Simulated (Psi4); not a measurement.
# C2H6O2 (ethylene glycol): r2SCAN/6-31G(d) (spherical functions)

What is the energy change on altering one bond length of C2H6O2 (ethylene glycol) at r2SCAN/6-31G* (spherical functions)? 

Program for the calculation: Psi4 1.11.

3 further runs of the same task are left out: 2 that didn't finish, 1 set aside as unsound or not needed.

## 1. Starting point

C2H6O2 has 10 atoms, charge 0, and is taken as a singlet. As SMILES, `OCCO`. The coordinates come from a PBE0-D4/def2-TZVP relaxation. This is one conformer, not always the lowest.

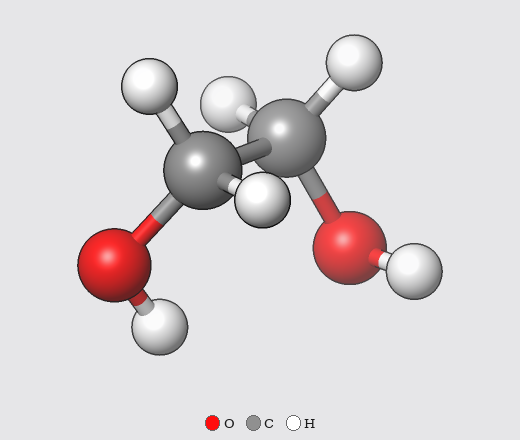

The structure, seen from a chosen angle (oxygen red, carbon grey, hydrogen white).

## 2. Energy and gradient at r2SCAN/6-31G(d) (spherical functions)

Input file input.in:

```
memory 2200 mb

molecule {
  O
  C 1 1.404912
  C 2 1.511299 1 111.30741
  O 3 1.418145 2 110.79803 1 -56.66017
  H 1 0.964004 2 106.30485 3 41.90361
  H 2 1.102999 1 110.94553 5 -80.17164
  H 2 1.093663 6 107.35836 1 117.33749
  H 3 1.0976 4 111.60828 5 155.15948
  H 3 1.092331 8 108.25637 4 -115.90445
  H 4 0.961228 3 108.41045 9 169.09999
  units angstrom
  symmetry c1
}

set reference rks
set puream true
set e_convergence 1e-09
set d_convergence 1e-08
set scf_type pk
set dft_radial_points 99
set dft_spherical_points 590

result, w = gradient('r2scan/6-31G*', return_wfn=True)
```

Command:

```
$ psi4 -n 1 input.in input.out
```

input.out (excerpt; [...] marks lines left out):

```text
[...]
  Running in c1 symmetry.
[...]
  Nuclear repulsion =  133.970447433193698
[...]
  Multiplicity = 1
[...]
  Nalpha       = 17
  Nbeta        = 17
[...]
    Number of basis functions: 68
[...]
   @RKS iter   1:  -229.82897752952474   -1.98822e-01   1.15923e-02 ADIIS/DIIS
[...]
   @RKS iter  12:  -230.10519533025280   -5.68434e-13   2.09981e-09 DIIS
[...]
    Orbital Energies [Eh]
    ---------------------
    Doubly Occupied:
       1A    -18.976683     2A    -18.953410     3A    -10.087539
       4A    -10.081332     5A     -1.002370     6A     -0.972244
       7A     -0.703797     8A     -0.595048     9A     -0.488012
      10A     -0.462320    11A     -0.428767    12A     -0.404922
      13A     -0.365321    14A     -0.306791    15A     -0.296474
      16A     -0.252149    17A     -0.220378
[...]
  @RKS Final Energy:  -230.10519533025280
   => Energetics <=
    Nuclear Repulsion Energy =            133.9704474331936979
    One-Electron Energy =                -579.3109022552876013
    Two-Electron Energy =                 245.4417149544885319
    DFT Exchange-Correlation Energy =     -30.2064554626474688
    Empirical Dispersion Energy =           0.0000000000000000
    VV10 Nonlocal Energy =                  0.0000000000000000
    Total Energy =                       -230.1051953302527977
[...]
 Multipole Moments:
 ------------------------------------------------------------------------------------
     Multipole            Electronic (a.u.)      Nuclear  (a.u.)        Total (a.u.)
 ------------------------------------------------------------------------------------
 L = 1.  Multiply by 2.5417464519 to convert [e a0] to [Debye]
 Dipole X            :         -0.6994389            0.2541866           -0.4452523
 Dipole Y            :         -0.6337586            0.6138751           -0.0198835
 Dipole Z            :         -1.7242428            2.5193102            0.7950674
 Magnitude           :                                                    0.9114698
[...]
  -Total Gradient:
     Atom            X                  Y                   Z
    ------   -----------------  -----------------  -----------------
       1       -0.007507124053    -0.006477964350     0.004898701055
       2        0.000573765547    -0.001306874919    -0.000056331891
       3       -0.001536816157    -0.000344066091    -0.003667104026
       4       -0.002782892657     0.007687363283     0.009249588982
       5        0.006058830041     0.006696903730    -0.000390248632
       6        0.003125928817    -0.001656816839    -0.002469387398
       7       -0.002165353553    -0.001852442267    -0.000228338836
       8       -0.000444417304     0.000319046391    -0.003974165530
       9       -0.001537326426     0.001420564897     0.001344432947
      10        0.006195715408    -0.004447721962    -0.004535633612
[...]
```

Run time: 38 s. Hardware: 1 thread of Intel Xeon Platinum 8488C (Sapphire Rapids), shared host; peak memory 1.5 GiB.

## 3. The distorted shape, same level

Input file c2h6o2.py:

```python
import psi4

psi4.set_memory('2200 MB')
psi4.set_num_threads(1)
psi4.core.set_output_file('run.log', False)

m = psi4.geometry("""
0 1
O
C 1 1.404912
C 2 1.511299 1 111.30741
O 3 2.1272 2 110.79802 1 -56.66016
H 1 0.964004 2 106.30485 3 41.90361
H 2 1.102999 1 110.94553 5 -80.17164
H 2 1.093663 6 107.35836 1 117.33749
H 3 1.0976 2 110.58739 7 59.77529
H 3 1.092331 8 108.25637 2 120.26411
H 4 0.961228 3 108.41044 9 169.09999
symmetry c1
""")

psi4.set_options({
    'puream': True,
    'e_convergence': 1e-09,
    'd_convergence': 1e-08,
    'scf_type': 'pk',
    'dft_radial_points': 99,
    'dft_spherical_points': 590,
})

e, wfn = psi4.gradient("r2scan/6-31G*", molecule=m, return_wfn=True)
psi4.oeprop(wfn, "MAYER_INDICES", "QUADRUPOLE", "DIPOLE")
print('gradient / Eh bohr^-1')
print(e.np.round(6))
print(f'energy = {wfn.energy():.10f} Eh')
for k, v in sorted(psi4.core.scalar_variables().items()):
    print(f'{k:45s} {v:18.10f}')
```

Command:

```
$ python c2h6o2.py
```

run.log (excerpt; [...] marks lines left out):

```text
[...]
  Running in c1 symmetry.
[...]
  Nuclear repulsion =  121.762650718125627
[...]
  Multiplicity = 1
[...]
  Nalpha       = 17
  Nbeta        = 17
[...]
    Number of basis functions: 68
[...]
   @RKS iter   1:  -229.71563310021355   -5.33358e-01   1.21136e-02 ADIIS/DIIS
[...]
   @RKS iter  12:  -230.00625286169193   -7.89555e-11   8.22474e-09 DIIS
[...]
    Orbital Energies [Eh]
    ---------------------
    Doubly Occupied:
       1A    -18.962409     2A    -18.958451     3A    -10.123169
       4A    -10.107096     5A     -0.989910     6A     -0.889100
       7A     -0.731375     8A     -0.599362     9A     -0.478290
      10A     -0.434567    11A     -0.420771    12A     -0.384417
      13A     -0.364374    14A     -0.305584    15A     -0.273382
      16A     -0.235718    17A     -0.221882
[...]
  @RKS Final Energy:  -230.00625286169193
   => Energetics <=
    Nuclear Repulsion Energy =            121.7626507181256272
    One-Electron Energy =                -555.0455281565814403
    Two-Electron Energy =                 233.2964684342051953
    DFT Exchange-Correlation Energy =     -30.0198438574413515
    Empirical Dispersion Energy =           0.0000000000000000
    VV10 Nonlocal Energy =                  0.0000000000000000
    Total Energy =                       -230.0062528616919337
[...]
  -Total Gradient:
     Atom            X                  Y                   Z
    ------   -----------------  -----------------  -----------------
       1       -0.010217422989    -0.008356464106     0.004415490592
       2        0.029978227315     0.018902063710     0.009832102849
       3        0.016803775035    -0.001222977156     0.000047747111
       4       -0.071745316827    -0.025193402395    -0.005142654116
       5        0.007866096998     0.007107097216    -0.000549761249
       6        0.000125785270    -0.002931877775    -0.002143661893
       7       -0.005668070828     0.001924365691    -0.003844202356
       8        0.015619417486     0.009719218934     0.001393261341
       9        0.013587039680     0.014942141992     0.010384587864
      10        0.003480588170    -0.014938760196    -0.014286524453
[...]
```

Standard output:

```text
gradient / Eh bohr^-1
[[-1.0217e-02 -8.3560e-03  4.4150e-03]
 [ 2.9978e-02  1.8902e-02  9.8320e-03]
 [ 1.6804e-02 -1.2230e-03  4.8000e-05]
 [-7.1745e-02 -2.5193e-02 -5.1430e-03]
 [ 7.8660e-03  7.1070e-03 -5.5000e-04]
 [ 1.2600e-04 -2.9320e-03 -2.1440e-03]
 [-5.6680e-03  1.9240e-03 -3.8440e-03]
 [ 1.5619e-02  9.7190e-03  1.3930e-03]
 [ 1.3587e-02  1.4942e-02  1.0385e-02]
 [ 3.4810e-03 -1.4939e-02 -1.4287e-02]]
energy = -230.0062528617 Eh
CURRENT ENERGY                                   -230.0062528617
CURRENT REFERENCE ENERGY                         -230.0062528617
DD SOLVATION ENERGY                                 0.0000000000
DFT FUNCTIONAL TOTAL ENERGY                      -230.0062528617
DFT TOTAL ENERGY                                 -230.0062528617
DFT VV10 ENERGY                                     0.0000000000
DFT XC ENERGY                                     -30.0198438574
GRID ELECTRONS ALPHA                               17.0000009766
GRID ELECTRONS BETA                                17.0000009766
GRID ELECTRONS TOTAL                               34.0000019532
NUCLEAR REPULSION ENERGY                          121.7626507181
ONE-ELECTRON ENERGY                              -555.0455281566
PCM POLARIZATION ENERGY                             0.0000000000
PE ENERGY                                           0.0000000000
SCF ITERATION ENERGY                             -230.0062528617
SCF ITERATIONS                                     12.0000000000
SCF TOTAL ENERGY                                 -230.0062528617
TWO-ELECTRON ENERGY                               233.2964684342
XC GRID RADIAL POINTS                              99.0000000000
XC GRID SPHERICAL POINTS                          590.0000000000
XC GRID TOTAL POINTS                           549831.0000000000
```

It took 38 s on 1 thread of Intel Xeon Platinum 8488C (Sapphire Rapids), shared host; peak memory 1.5 GiB.

## 4. Summary of results

At r2SCAN/6-31G* (spherical functions):

| quantity | value |
| --- | --- |
| first shape: total energy | -230.10520 Eh |
| first shape: dipole moment | 2.32 D |
| first shape: HOMO energy | -6.00 eV |
| first shape: LUMO energy | 1.67 eV |
| first shape: HOMO–LUMO gap | 7.66 eV |
| first shape: largest force on an atom | 0.635 eV/Å |
| distorted shape: total energy | -230.00625 Eh |
| distorted shape: dipole moment | 2.71 D |
| distorted shape: HOMO energy | -6.04 eV |
| distorted shape: LUMO energy | -3.00 eV |
| distorted shape: HOMO–LUMO gap | 3.04 eV |
| distorted shape: largest force on an atom | 3.919 eV/Å |
| energy change with the C3–O4 bond stretched from 1.418 to 2.127 Å | 2.692 eV |

What this shows: One bond (distorted shape) is far stretched, which a spin-restricted single reference describes badly; a broken-symmetry solution may lie lower. With the C3–O4 bond stretched from 1.418 to 2.127 Å the energy rises by 2.69 eV (260 kJ/mol). The first shape isn't relaxed at this level, so the change isn't measured from a minimum. A restricted reference can't describe the breaking bond well at this length. The largest force (first shape) is 0.63 eV/Å: the shape isn't a stationary point for this species at this level.
